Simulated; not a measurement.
**BeHg2 (built on the sites of a database entry of CaHg2): following an unstable mode**

Which phase does BeHg2 (built on the sites of a database entry of CaHg2) fall into along its unstable mode, and how much energy does it gain?

Calculated with an electronic-structure code; DFT PBEsol, scalar-relativistic, plane waves, PAW.

The structure was built from a prototype and need not be the compound's stable phase.

## Step 1: Set-up

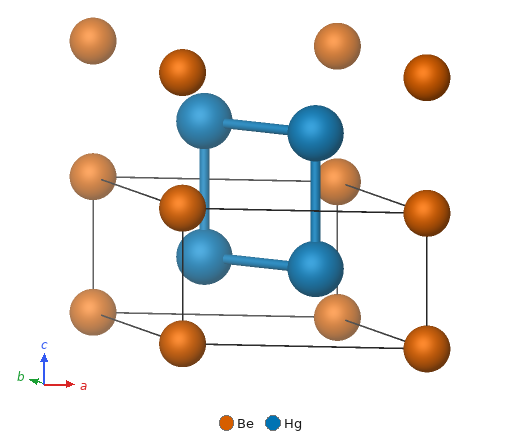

Start, viewed slightly off an axis; beryllium orange, mercury blue. 1×1×2 cells are drawn. Some periodic images of atoms are drawn too.

Structure file:

```cif
data_structure
_symmetry_space_group_name_H-M 'P 1'
_symmetry_Int_Tables_number 1
_cell_length_a 4.9531
_cell_length_b 4.9531
_cell_length_c 2.7426
_cell_angle_alpha 90.000
_cell_angle_beta 90.000
_cell_angle_gamma 120.000
_cell_volume 58.27
loop_
_atom_site_label
_atom_site_type_symbol
_atom_site_fract_x
_atom_site_fract_y
_atom_site_fract_z
_atom_site_occupancy
Be1 Be 0.00000 0.00000 0.00000 1
Hg2 Hg 0.33333 0.66667 0.50000 1
Hg3 Hg 0.66667 0.33333 0.50000 1
```

## Step 2: Phonons on a q mesh

The cell comes from relaxations at this level that are not shown. Stability and thermal properties need the whole zone. Linear response on a 3×3×4 q mesh gives force constants as far as a supercell of that size would.

Contents of input.yaml:

```yaml
crystal:
  lattice:
    - [4.9530874352, -3.3949e-06, 0.0]
    - [-2.4765407775, 4.2895012435, 0.0]
    - [0.0, 0.0, 2.7426324271]
  atoms:
    - { symbol: Be, position: [0.0, 0.0, 0.0] }
    - { symbol: Hg, position: [0.3333333333, 0.6666666667, 0.5] }
    - { symbol: Hg, position: [0.6666666667, 0.3333333333, 0.5] }
kpoints:
  mp_grid: { grid: [12, 12, 16] }
hamiltonian:
  xc: pbesol
scf:
  occupations: { method: methfessel_paxton, width: 0.2 }
output:
  eigenvalues: true
phonons:
  method: dfpt
  qmesh: [3, 3, 4]
  temperatures: { t_max: 1000, t_step: 50 }
  qpath:
    path:
      - [[0.0, 0.0, 0.0], [0.5, 0.0, 0.0], [0.33333333, 0.33333333, 0.0], [0.0, 0.0, 0.0], [0.0, 0.0, 0.5], [0.5, 0.0, 0.5], [0.33333333, 0.33333333, 0.5], [0.0, 0.0, 0.5]]
      - [[0.5, 0.0, 0.5], [0.5, 0.0, 0.0]]
      - [[0.33333333, 0.33333333, 0.5], [0.33333333, 0.33333333, 0.0]]
    npoints: 10
```

The run is started by

```sh
dft run input.yaml --threads 8 --pin off --max-ram 14336MiB --backend cpu --events-out ev --progress --plain --runs-dir out
```

Numbers of over 12 decimals in the logs are rounded to 6 here.

Output:

```text
Warning: phonons: the dynamical matrix that this run interpolates holds no multipole term above the dipole-dipole one, and a site of this crystal is no centre of inversion, so its interpolated transverse optical and acoustic branches and sound speeds can stay off near Gamma, and the density of states and the thermodynamics with them. What a run solves at a wave vector of phonons.qpoints, Gamma apart, where the deck admits one, is free of this, and under fd what a larger phonons.supercell samples
Engine: dft, x86_64-unknown-linux-gnu
Pseudopotentials: kind: paw
Pseudopotential: Be, paw, valence charge 2, recommended cutoff 420 eV (normal), Be.paw
Pseudopotential: Hg, paw, valence charge 20, recommended cutoff 420 eV (normal), Hg.paw
Functional definition: PBEsol
  exchange = pbesol_x
  correlation = pbesol_c
Crystal: 3 atoms, lattice volume = 58.271 Å³
Basis set: ecut = 420 eV, 1131 PW (Γ), exchange–correlation on 72×72×40 points (8 copies of the dense FFT grid, shifted against one another)
Bands: 26, of which v1, the nominal top of the filled ones, is band 21 counted from 1 (20 counted from 0)
Symmetry: 24 space group operations
k-points: 171 of 2304
Non-local potential: Be, projectors of the file, l = 0: 2, l = 1: 2, l = 2: 1
Non-local potential: Hg, projectors of the file, l = 0: 3, l = 1: 2, l = 2: 2, l = 3: 1
PAW form: soft (Blöchl's): semilocal exchange-correlation on the pseudo side does not see the compensation charge
PAW frozen core: Be, regenerated for the run's functional, and the local potential with it (the file was generated under x = pbe(κ = 0.804, μ = 0.219515), c = pbe(β = 0.066725))
PAW frozen core: Hg, regenerated for the run's functional, and the local potential with it (the file was generated under x = pbe(κ = 0.804, μ = 0.219515), c = pbe(β = 0.066725))
PAW one-centre angular grid: Be, 110 points (default); XC on 64 Gauss nodes
PAW one-centre angular grid: Hg, 590 points (default); XC on 64 Gauss nodes
Initial density: superposition of atomic densities (neutral atoms: chi_scale 0, normalization atom), corrected by the library's trained network
Initial wavefunctions: pseudopotential atomic-orbital guess
Functional: x = pbesol(κ = 0.804, μ = 0.123457), c = pbesol(β = 0.046)
SCF iter   1: F=—  HF=-27424.531208 eV  |F-HF|=—  |Δ(HF+E_count)|=         —  Δρ=3.84e-3  dr2=1.12e-2  ethr=1.77e-3  ⟨swp⟩=5.2  Hψ=17386  notcnv=0
preconditioner: auto → Kerker (q_TF=auto, 2.583 Å⁻¹)  [metal: Δε(μ)=0.047 eV  Ē_g=10.484 eV  σ=0.200 eV  W_gap=0.20  n_scr=14 (ndim 8)  ℏωp=24.8 eV  f_vac=0.000  D(μ)=0.99/eV (n_scr^D=6)]
SCF iter   2: F=—  HF=-27424.530633 eV  |F-HF|=—  |Δ(HF+E_count)|=   5.75e-4  S|Δr|=    0.00e0  Δρ=2.24e-3  dr2=4.86e-3  ethr=2.66e-5  ⟨swp⟩=2.0  Hψ=7103  notcnv=0
SCF iter   3: F=—  HF=-27424.529371 eV  |F-HF|=—  |Δ(HF+E_count)|=   1.26e-3  S|Δr|=    0.00e0  Δρ=4.66e-4  dr2=3.46e-4  ethr=1.16e-5  ⟨swp⟩=1.8  Hψ=4705  notcnv=0
SCF iter   4: F=—  HF=-27424.529280 eV  |F-HF|=—  |Δ(HF+E_count)|=   9.17e-5  S|Δr|=    0.00e0  Δρ=1.37e-4  dr2=4.89e-6  ethr=8.25e-7  ⟨swp⟩=1.9  Hψ=4704  notcnv=0
SCF iter   5: F=—  HF=-27424.529280 eV  |F-HF|=—  |Δ(HF+E_count)|=   7.60e-7  S|Δr|=    0.00e0  Δρ=2.54e-5  dr2=3.14e-7  ethr=1.17e-8  ⟨swp⟩=2.5  Hψ=7309  notcnv=0
SCF iter   6: F=—  HF=-27424.529281 eV  |F-HF|=—  |Δ(HF+E_count)|=   5.95e-7  S|Δr|=    0.00e0  Δρ=6.84e-6  dr2=2.56e-8  ethr=7.48e-10  ⟨swp⟩=1.1  Hψ=4429  notcnv=0
SCF iter   7: F=—  HF=-27424.529281 eV  |F-HF|=—  |Δ(HF+E_count)|=  2.51e-10  S|Δr|=    0.00e0  Δρ=8.54e-7  dr2=4.71e-10  ethr=6.09e-11  ⟨swp⟩=1.5  Hψ=4717  notcnv=0
SCF iter   8: F=—  HF=-27424.529281 eV  |F-HF|=—  |Δ(HF+E_count)|=  3.64e-11  S|Δr|=    0.00e0  Δρ=1.52e-7  dr2=1.42e-11  ethr=1.12e-12  ⟨swp⟩=2.6  Hψ=6860  notcnv=0
SCF iter   9: F=-27424.529281 eV  HF=-27424.529281 eV  |F-HF|=7.28e-12  |Δ(HF+E_count)|=  3.64e-12  S|Δr|=    0.00e0  Δρ=3.65e-8  dr2=1.01e-12  ethr=1.00e-12  ⟨swp⟩=6.6  Hψ=18343  notcnv=0
the search or the solves at the SCF's close seem to have found levels that the self-consistency loop had missed (the run counts 1). By its estimate they hold under 1e-12 electrons; where the run keeps them, the occupations were computed again with them
SCF 1 converged in 9 iterations: F = -27424.529281 eV  dr2 = 1.01e-12
  greatest PAW one-centre occupation: 1.000 electrons in one spin orbital (limit 2), on the Hg atom at site 2 (counted from 0), in its partial waves of l = 0
Initial density: read from a saved state, or passed on in memory by an earlier SCF of this step, an earlier step, the calling program or the single point that the run made first
iter 1 solved again at ethr=4.78e-8 eV; its pass at ethr=3.10e-3 eV (dr2=2.01e-5 eV) is discarded
SCF iter   1: F=—  HF=-27424.529281 eV  |F-HF|=—  |Δ(HF+E_count)|=         —  Δρ=1.90e-7  dr2=1.11e-11  ethr=4.78e-8  ⟨swp⟩=3.0  Hψ=29403  notcnv=0
eigensolver tolerance schedule: the retry pair's looser diagonalisation over-reported the residual by 1801102.02 of it (diagonalisation noise at an unbounded share of the residual, at the tolerance the schedule requests for it); recorded, not acted on — ethr = c·dr2/N_el stays at c = 1.0e-1
preconditioner: auto → Kerker (q_TF=auto, 2.583 Å⁻¹)  [metal: Δε(μ)=0.027 eV  Ē_g=10.466 eV  σ=0.200 eV  W_gap=0.11  n_scr=14 (ndim 8)  ℏωp=24.8 eV  f_vac=0.000  D(μ)=1.02/eV (n_scr^D=6)]
SCF iter   2: F=—  HF=-27424.529281 eV  |F-HF|=—  |Δ(HF+E_count)|=   2.99e-7  S|Δr|=    0.00e0  Δρ=7.78e-8  dr2=2.05e-12  ethr=1.00e-12  ⟨swp⟩=3.5  Hψ=18852  notcnv=0
SCF iter   3: F=-27424.529281 eV  HF=-27424.529281 eV  |F-HF|=2.18e-11  |Δ(HF+E_count)|=  7.28e-12  S|Δr|=    0.00e0  Δρ=5.47e-8  dr2=1.17e-12  ethr=1.00e-12  ⟨swp⟩=1.0  Hψ=9576  notcnv=0
SCF 2 converged in 3 iterations: F = -27424.529281 eV  dr2 = 1.17e-12
phonons: the bands overlap, so this run is a metal and interpolates without the dipole-dipole term. If the crystal is really an insulator or semiconductor, its LO-TO splitting is missing
NSCF: frozen V_eff on 171 k-points
NSCF: frozen V_eff on 666 k-points
DFPT response loops at q = (0, 0, 0) (fractional): preconditioner auto → Kerker (q_TF=auto, 2.583 Å⁻¹) (partly filled bands, converged f_vac=0.000); β = 1.00, the filter's whole step (`scf.mixing.beta` (0.50) is not read by the response loops under this deck's `scf.mixing.preconditioner`; to damp them name `kerker` or `kerker_dos`, under which they read `scf.mixing.beta`, and type it under 1.00, their step now; both keys bind the ground state too); Broyden in place of MSR1
NSCF: frozen V_eff on 2368 k-points
DFPT response loops at q = (0, 0, 0.25) (fractional): mixed as the last ones told, above
NSCF: frozen V_eff on 1332 k-points
DFPT response loops at q = (0, 0, -0.5) (fractional): mixed as the last ones told, above
NSCF: frozen V_eff on 2592 k-points
DFPT response loops at q = (0, 0.333333, 0) (fractional): mixed as the last ones told, above
NSCF: frozen V_eff on 4608 k-points
DFPT response loops at q = (0, 0.333333, 0.25) (fractional): mixed as the last ones told, above
NSCF: frozen V_eff on 2592 k-points
DFPT response loops at q = (0, 0.333333, -0.5) (fractional): mixed as the last ones told, above
NSCF: frozen V_eff on 2592 k-points
DFPT response loops at q = (0.333333, 0.333333, 0) (fractional): mixed as the last ones told, above
NSCF: frozen V_eff on 4608 k-points
DFPT response loops at q = (0.333333, 0.333333, 0.25) (fractional): mixed as the last ones told, above
NSCF: frozen V_eff on 2592 k-points
DFPT response loops at q = (0.333333, 0.333333, -0.5) (fractional): mixed as the last ones told, above
SCF converged after 9 iterations
Stability not checked: this state was not tested for a lower state beside it, because cold or Methfessel-Paxton smearing, or corrected tetrahedra, fill the levels in a way that the test cannot read (fill_not_monotonic; see scf.lower_state_search)
Free energy (F): -27424.529281 eV
Harris-Foulkes:  -27424.529281 eV  (|F-HF|=7.28e-12)
Internal energy: -27424.529369 eV  (E = F + TS)
E sigma→0 (E₀):  -27424.529303 eV
Entropy (-TS):   0.000088 eV (0.029 meV/atom)
Fermi energy:    13.417056 eV
--- Per-component energies (eV) ---
  E_band       = -836.006140
  E_kinetic    = 1223.657608
  E_local      = -6105.802015  (includes V_loc(G=0)·N_el)
  E_nonlocal   = 154.652557
  E_hartree    = 2660.792787
  E_xc         = -456.642567
  E_vxc        = -543.238903  (∫ρ·V_xc dr)
  E_paw        = -19657.053349  (= ΣΔE_a)
  E_vpaw       = -886.862681  (= ΣTr[D̂ρ^β])
  E_aug_tail   = 0.001788  (compensation charges beyond the density's cutoff)
  E_ewald      = -5244.803012
  E_core_change = 0.666834  (= ΣΔE_core)
  E_smearing   = 0.000088  (= −TS)
  E_closure    = -0.000000  (closes the sum)
  Σ components = -27424.529281   (vs F -27424.529281, Δ=0.00e0)
--- Band table (eV; the first three rows and the last of 171) ---
  k-point 0: bands = [... 17 lower, 7.2110, 7.2110, 12.9296, 13.0081, 13.9739, 13.9739, 14.2145, 14.2145, ... 1 higher]
  k-point 1: bands = [... 17 lower, 7.1552, 7.1552, 12.9728, 13.0493, 14.1225, 14.1225, 14.2868, 14.2868, ... 1 higher]
  k-point 2: bands = [... 17 lower, 7.0020, 7.0020, 13.1039, 13.1778, 14.4971, 14.4971, 14.5417, 14.5417, ... 1 higher]
  k-point 170: bands = [... 17 lower, 7.4449, 11.8351, 12.9421, 12.9421, 13.2020, 13.2020, 14.4785, 19.1779, ... 1 higher]
--- Phonons (Γ-DFPT): 4 representative perturbations + reference (Σ response iterations 12) ---
  ASR residual: 2.955e-5 → 0.000e0 eV/Å²; symmetrization residual: 1.724e-6 eV/Å²
  ASR residual per site (eV/Å²): 2.74e-5 2.96e-5 2.96e-5
  Γ frequencies (cm⁻¹): -119.16 -119.16 -91.31 -23.60 0.00 0.00 0.00 105.39 105.39
--- Phonons (arbitrary-q DFPT): 9 irreducible q on the 3×3×4 mesh ---
  q = [0.0000, 0.0000, 0.0000] (star 1, of the zone-centre solve; hermiticity 8.19e-7, symmetrization 3.34e-8): -119.16 -119.16 -91.31 -23.60 0.00 0.00 0.00 105.39 105.39
  q = [0.0000, 0.0000, 0.2500] (star 2, 4 solved perturbations in 2976 linear systems a pass and spin channel, the states on 1184 of 2304 k-point pairs; hermiticity 4.18e-7, symmetrization 4.50e-8): -157.00 -133.92 -133.92 -26.02 -26.02 94.59 94.59 100.50 112.31
  q = [0.0000, 0.0000, -0.5000] (star 1, 4 solved perturbations in 1674 linear systems a pass and spin channel, the states on 666 of 2304 k-point pairs; hermiticity 3.77e-8, symmetrization 1.89e-8): -165.42 -149.57 -149.57 -44.96 -44.96 83.99 83.99 150.66 165.76
  q = [0.0000, 0.3333, 0.0000] (star 6, 6 solved perturbations in 6588 linear systems a pass and spin channel, the states on 1296 of 2304 k-point pairs; hermiticity 9.45e-7, symmetrization 3.23e-8): -139.46 -128.66 -84.81 -35.16 -23.31 -13.55 40.21 97.00 111.42
  q = [0.0000, 0.3333, 0.2500] (star 12, 6 solved perturbations in 11712 linear systems a pass and spin channel, the states on 2304 of 2304 k-point pairs; hermiticity 4.49e-7, symmetrization 1.01e-7): -149.54 -137.26 -109.57 -44.56 23.80 85.90 100.66 104.99 111.16
  q = [0.0000, 0.3333, -0.5000] (star 6, 6 solved perturbations in 6588 linear systems a pass and spin channel, the states on 1296 of 2304 k-point pairs; hermiticity 2.26e-7, symmetrization 1.46e-8): -158.03 -147.33 -78.12 -54.44 -16.92 78.29 87.85 153.95 162.95
  q = [0.3333, 0.3333, 0.0000] (star 2, 4 solved perturbations in 3150 linear systems a pass and spin channel, the states on 1296 of 2304 k-point pairs; hermiticity 8.36e-7, symmetrization 6.01e-8): -133.99 -133.99 -87.07 -48.35 -23.54 -23.54 77.35 77.35 113.49
  q = [0.3333, 0.3333, 0.2500] (star 4, 4 solved perturbations in 5600 linear systems a pass and spin channel, the states on 2304 of 2304 k-point pairs; hermiticity 3.16e-7, symmetrization 6.58e-8): -142.93 -114.93 -114.93 -53.59 63.25 63.25 105.19 108.07 108.07
  q = [0.3333, 0.3333, -0.5000] (star 2, 4 solved perturbations in 3150 linear systems a pass and spin channel, the states on 1296 of 2304 k-point pairs; hermiticity 1.62e-7, symmetrization 9.69e-9): -173.12 -83.24 -83.24 -54.92 53.74 53.74 94.70 158.79 158.79
  sum rule: each row above includes the acoustic sum rule's correction from the zone centre's row sums; it moved no ω² by more than (0.91 cm⁻¹)²
  mesh force constants: q→R imaginary residual 1.24e-16; ASR residual 2.955e-5 → 0.000e0 eV/Å²; symmetrization residual 8.882e-15 eV/Å²
  interpolated dispersion: 93 rows × 9 modes
  density of states and harmonic sums: on the 15×15×24 q-mesh, interpolated from the force constants of a 3×3×4 supercell (no non-analytic term)
  largest difference from the sums on the solved wave vectors: F 1.13e-1 eV, S 1.44e-4 and C_V 3.22e-5 eV/K
  zero-point energy: 0.025131 eV/cell   skipped modes (ω ≤ 0): 1586, of them read as no rigid motion or as one in doubt: 1583 (4.411e0 modes/cell left out, lowest -173.12 cm⁻¹)   left out of the sums: 4.90e-1 of the cell's modes: C_V's classical limit lies that fraction below 3 k_B per atom; for a crystal, a wire or a layer, F and S can be off by more, and a phonons.interpolated_qmesh denser along its periods is the remedy for the sampling
```

The job ended after 6.8 min (8 threads of AMD EPYC 9R45, shared host; peak memory 6.8 GiB; 43 min of CPU time).

This step gave:

* volume per atom: 19.42 Å³
* gap on the k-mesh: 0 eV
* sum-rule residual before enforcement: 2.96e-5 eV/Å²
* lowest frequency on the path: -173.1 cm⁻¹
* point group: 6/mmm
* highest frequency on the path or at a solved wavevector: 165.8 cm⁻¹
* highest optical mode at the zone centre (no LO-TO term): 105.4 cm⁻¹
* lowest optical zone-centre mode: -119.2 cm⁻¹
* lowest mode on the q mesh (acoustic modes at Γ apart): -173.1 cm⁻¹

Frequencies (cm⁻¹) solved at each irreducible wavevector; negative means imaginary. Frequencies by wavevector, by row:

```csv
q in reciprocal lattice units,star,mode 1,mode 2,mode 3,mode 4,mode 5,mode 6,mode 7,mode 8,mode 9
0 0 0,1,-119.2,-119.2,-91.3,-23.6,0,0,0,105.4,105.4
0 0 0.25,2,-157,-133.9,-133.9,-26,-26,94.6,94.6,100.5,112.3
0 0 -0.5,1,-165.4,-149.6,-149.6,-45,-45,84,84,150.7,165.8
0 0.3333 0,6,-139.5,-128.7,-84.8,-35.2,-23.3,-13.6,40.2,97,111.4
0 0.3333 0.25,12,-149.5,-137.3,-109.6,-44.6,23.8,85.9,100.7,105,111.2
0 0.3333 -0.5,6,-158,-147.3,-78.1,-54.4,-16.9,78.3,87.8,153.9,162.9
0.3333 0.3333 0,2,-134,-134,-87.1,-48.4,-23.5,-23.5,77.3,77.3,113.5
0.3333 0.3333 0.25,4,-142.9,-114.9,-114.9,-53.6,63.2,63.2,105.2,108.1,108.1
0.3333 0.3333 -0.5,2,-173.1,-83.2,-83.2,-54.9,53.7,53.7,94.7,158.8,158.8
```

Interpolated from a 3×3×4 q mesh. Phonon branches along the path, in cm⁻¹:

```csv
point,branch 1,branch 2,branch 3,branch 4,branch 5,branch 6,branch 7,branch 8,branch 9
Γ,-119,-119,-91,-24,0,0,0,105,105
M,-144,-130,-85,-40,-22,-16,51,91,114
K,-134,-134,-87,-48,-24,-24,77,77,114
Γ,-119,-119,-91,-24,0,0,0,105,105
A,-165,-150,-150,-45,-45,84,84,151,166
L,-161,-144,-56,8,24,75,89,156,162
H,-173,-83,-83,-55,54,54,95,159,159
A,-165,-150,-150,-45,-45,84,84,151,166
jump to L,-161,-144,-56,8,24,75,89,156,162
M,-144,-130,-85,-40,-22,-16,51,91,114
jump to H,-173,-83,-83,-55,54,54,95,159,159
K,-134,-134,-87,-48,-24,-24,77,77,114
```

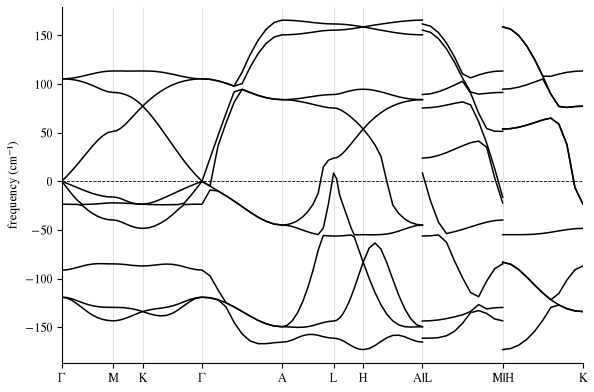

Phonon branches along the path.

Symmetry leaves 9 wavevectors to solve. The lowest mode among them, the acoustic zeros apart, lies at q = (0.333, 0.333, -0.5) and is imaginary, 173.1i cm⁻¹, so the energy falls along it.

## Step 3: The mode frozen in, largest atomic shift 0 Å

The mode followed lies at q = (0, 0, 0.25) with frequency 157.0i cm⁻¹, one of the unstable modes though not the softest. At small amplitude the distorted cell has space group no. 191 by a symmetry search on the positions. The undistorted cell that holds it gives the zero of energy on the same k mesh.

System of this step: BeHg2 (built on the sites of a database entry of CaHg2). It takes space group P6/mmm (No. 191, hexagonal). The conventional cell has a = 4.953 Å, b = 4.953 Å, c = 2.743 Å, α = 90.00°, β = 90.00°, γ = 120.00°. Be has 2 Be at 2.74 Å nearest. Nearest to Hg lie 5 Hg at 2.74 to 2.86 Å. Farther neighbours are not listed.

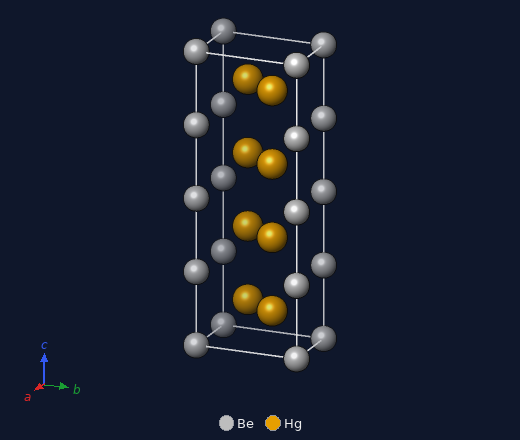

The cell of this step (beryllium light grey, mercury orange). Some periodic images of atoms are drawn too.

Contents of input.yaml:

```yaml
crystal:
  lattice:
    - [2.4765466577, 4.2894978486, 0.0]
    - [-2.4765407775, 4.2895012435, 0.0]
    - [0.0, 0.0, 10.9705297085]
  atoms:
    - { symbol: Be, position: [0.0, 0.0, 0.0] }
    - { symbol: Be, position: [0.0, 0.0, 0.25] }
    - { symbol: Be, position: [0.0, 0.0, 0.5] }
    - { symbol: Be, position: [0.0, 0.0, 0.75] }
    - { symbol: Hg, position: [0.3333333333, 0.3333333333, 0.125] }
    - { symbol: Hg, position: [0.3333333333, 0.3333333333, 0.375] }
    - { symbol: Hg, position: [0.3333333333, 0.3333333333, 0.625] }
    - { symbol: Hg, position: [0.3333333333, 0.3333333333, 0.875] }
    - { symbol: Hg, position: [0.6666666667, 0.6666666667, 0.125] }
    - { symbol: Hg, position: [0.6666666667, 0.6666666667, 0.375] }
    - { symbol: Hg, position: [0.6666666667, 0.6666666667, 0.625] }
    - { symbol: Hg, position: [0.6666666667, 0.6666666667, 0.875] }
kpoints:
  mp_grid: { grid: [9, 9, 4] }
hamiltonian:
  xc: pbesol
scf:
  occupations: { method: methfessel_paxton, width: 0.2 }
output:
  forces: true
  stress: true
  eigenvalues: true
```

Output:

```text
[...]
Crystal: 12 atoms, lattice volume = 233.083 Å³
Basis set: ecut = 420 eV, 4555 PW (Γ), exchange–correlation on 72×72×150 points (8 copies of the dense FFT grid, shifted against one another)
Bands: 101, of which v1, the nominal top of the filled ones, is band 84 counted from 1 (83 counted from 0)
Symmetry: 96 space group operations
[...]
k-points: 36 of 324
[...]
k-point 0: bands = [... 80 lower, 13.6542, 13.7713, 13.7713, 13.9719, 13.9719, 14.2162, 14.2162, 15.2663, ... 13 higher]
  k-point 1: bands = [... 80 lower, 13.4056, 14.0776, 14.1205, 14.1205, 14.2885, 14.2885, 14.3262, 14.8314, ... 13 higher]
  k-point 2: bands = [... 80 lower, 13.4922, 13.4922, 14.4990, 14.4990, 14.4990, 14.4990, 14.5396, 14.5396, ... 13 higher]
  k-point 35: bands = [... 80 lower, 10.1270, 10.1270, 11.0118, 11.0118, 15.7213, 15.7213, 16.4625, 16.4625, ... 13 higher]
[key lines of the parts left out:]
SCF converged after 7 iterations
Free energy (F): -109698.084098 eV
Fermi energy:    13.448054 eV
P = ⅓ Tr σ = -0.0778 GPa (-0.778 kbar)
```

It took 2.6 s on 8 threads; peak memory 1.5 GiB; 12 s of CPU time.

This step gave:

```
pressure                         : -0.07776 GPa
energy from the undistorted cell : 0 meV/atom
```

The run ends at a pressure of -0.08 GPa.

(Continued in part 2 of 2.)

[Logs are printed without paths, hosts, clocks, repeated set-up lines and the standing remarks that a program may print on its own settings, such as how far it seeks lower states.]

[Hosts, paths, dates, database ids (printed as entryN), source tags and the programs' standing remarks are cut or masked in the printed files.]
